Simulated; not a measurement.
Consider C₂H₁₀BNSi (SMILES CNB[SiH2]C).

```xyz
15

C    -1.7298    1.4137    1.4301
N    -0.7834    0.6802    0.6185
B    -0.3071   -0.6013    0.8428
Si    1.0153   -1.4325   -0.4301
C     1.4729   -0.2848   -1.8540
H    -2.0233    0.7945    2.2769
H    -1.2926    2.3409    1.8129
H    -2.6281    1.6714    0.8607
H    -0.4634    1.1963   -0.1879
H    -0.7175   -1.1740    1.8165
H     2.2646   -1.8169    0.2950
H     0.4631   -2.7008   -0.9966
H     1.9270    0.6386   -1.4838
H     2.1896   -0.7576   -2.5289
H     0.5908   -0.0183   -2.4429
```

Geometry: PBE0-D4/def2-TZVP.

Theory: RKS PBE0-D4/def2-TZVPP.

What can the converged electron density and electron localisation function tell about the bonding?

Answer. B–N (1.39 Å): the density is about 2 e/Å³ at the midpoint; the ELF peaks at about 0.95 between the atoms, as expected for a polar covalent bond.
C–N (1.45 Å): ρ at the midpoint is about 2 e/Å³; the ELF peaks at about 0.95 between the atoms (a covalent bond).
C–Si (1.89 Å): ρ at the midpoint is about 0.93 e/Å³; the ELF peaks at about 0.95 between the atoms: localised, covalent bonding.
Si–B (2.01 Å): ρ at the midpoint is about 0.81 e/Å³; the ELF peaks at about 1 between the atoms: a shared electron pair.

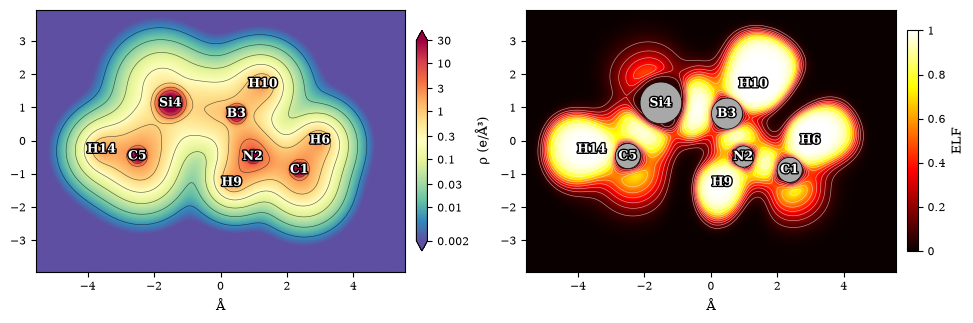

Computed electron density and electron localisation function on the plane of atoms C1, N2 and B3, in this order. Grey discs cover the atomic cores in the ELF map. 

Timing: the PBE0-D4/def2-TZVPP single point behind this (15 atoms in its input) took 2.7 s of wall time on 4 threads of Intel Xeon Platinum 8581C. Command: `dft run in.yaml --threads 4 --pin off --events-out ev --progress --plain --max-ram 10444MiB`. The host was shared, and the program was a development build.
